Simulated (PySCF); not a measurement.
FH$_{6}$PSi$_{2}$

Input file:

```
{"job": {"kind": "nmr", "xc": "PBE0", "basis": "pcSseg-1"}, "charge": 0, "multiplicity": 1}
F     -0.015253    -2.068767    -0.684776
P      0.111603    -0.307661    -1.102145
Si     1.936254     0.110534     0.133259
Si    -1.942913     0.237992    -0.151025
H      3.103004     0.020190    -1.350728
H      1.794248    -1.057709     1.454252
H      1.920634     1.629874     0.825972
H     -2.404055     1.744930    -0.249822
H     -1.775075    -0.045506     1.152759
H     -3.154919    -0.530324    -0.672391
```

Command:

```sh
OMP_NUM_THREADS=1 python probes_run.py task.json out
```

Geometry: GFN2-xTB, normal-mode sample at 1000 K.

The calculation used PySCF 2.14.0, PBE0/pcSseg-1, SCF density, gas phase, non-relativistic.

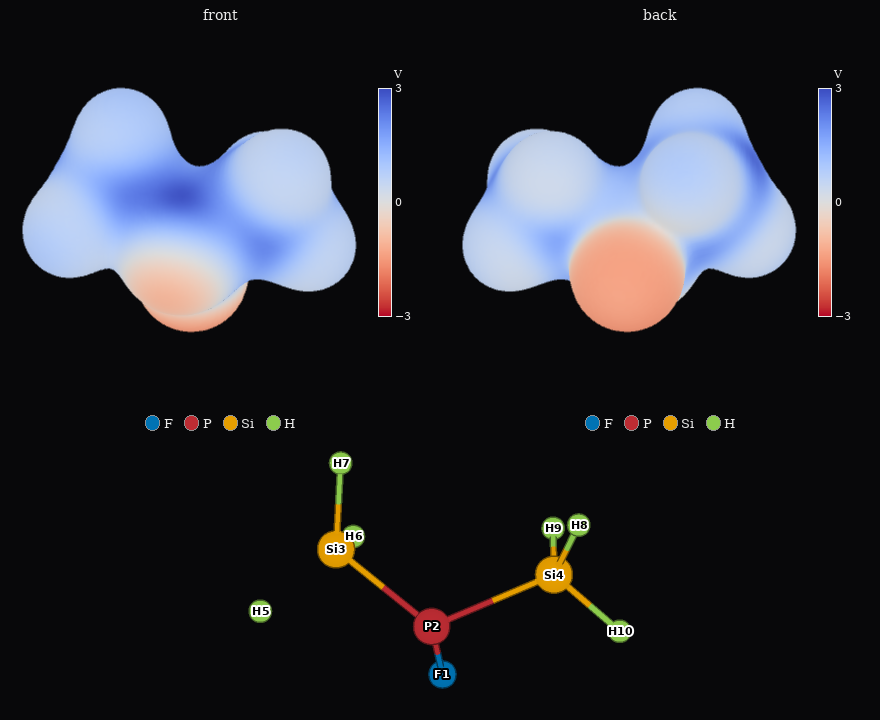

Figure 1. The molecular electrostatic potential painted on the density surface at 0.004 e/bohr³, seen from the front and from behind; the colour scale runs from red (negative) to blue (positive). The bare structure is drawn below in the same view.

### Where is the surface potential most negative and most positive?

The most negative region (about −1.5 V) lies over F1, the most positive (about +2.7 V) over P2 and Si3.

### How polar is the molecule by this calculation?

Its dipole moment is 2.53 D.

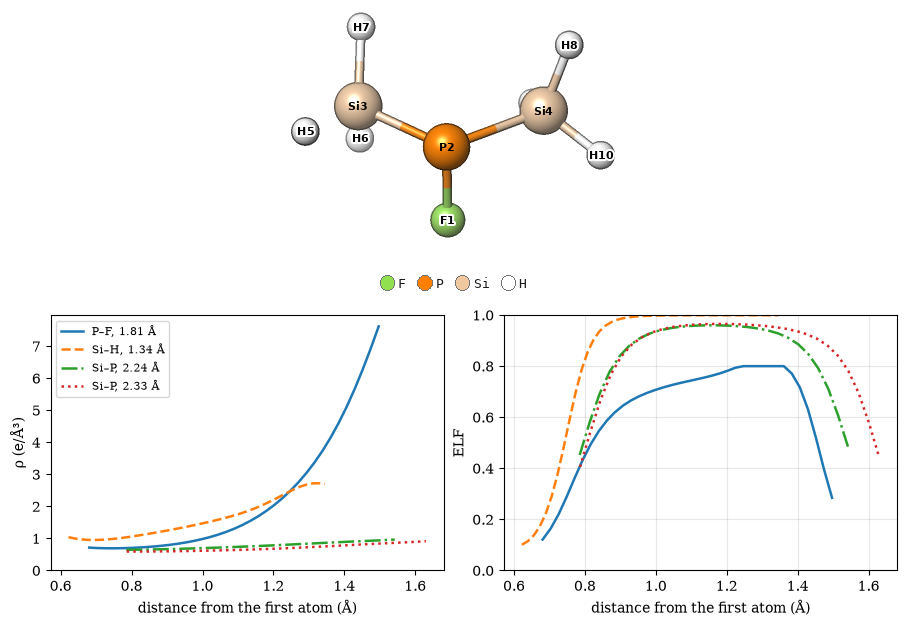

Figure 2. Electron density and ELF along straight lines between neighbouring atoms. The curves leave out the atomic cores. The structure is drawn too.

### What can be read from the curves?

P–F (1.81 Å): ρ at the midpoint is about 0.8 e/Å³, with its minimum of 0.69 e/Å³ about 0.7 Å from P; the ELF peaks at about 0.80 between the atoms (a shared but strongly polarised pair).
Si–H (1.34 Å): the density is about 0.96 e/Å³ at the midpoint; the ELF climbs to about 1 towards the hydrogen, as it does in any bond to H.
Si–P (2.24 Å): ρ at the midpoint is about 0.75 e/Å³; the ELF peaks at about 0.95 between the atoms: a covalent bond.
Si–P (2.33 Å): ρ at the midpoint is about 0.67 e/Å³, with its minimum of 0.59 e/Å³ about 0.8 Å from Si; the ELF peaks at about 0.95 between the atoms; a covalent bond.

Cost: the PBE0/pcSseg-1 NMR shielding run behind this (10 atoms in its input) needed 11 s of wall time on one thread of Arm Neoverse V2, with a peak memory of 0.64 GiB. The host was shared with other jobs, which can slow a run.
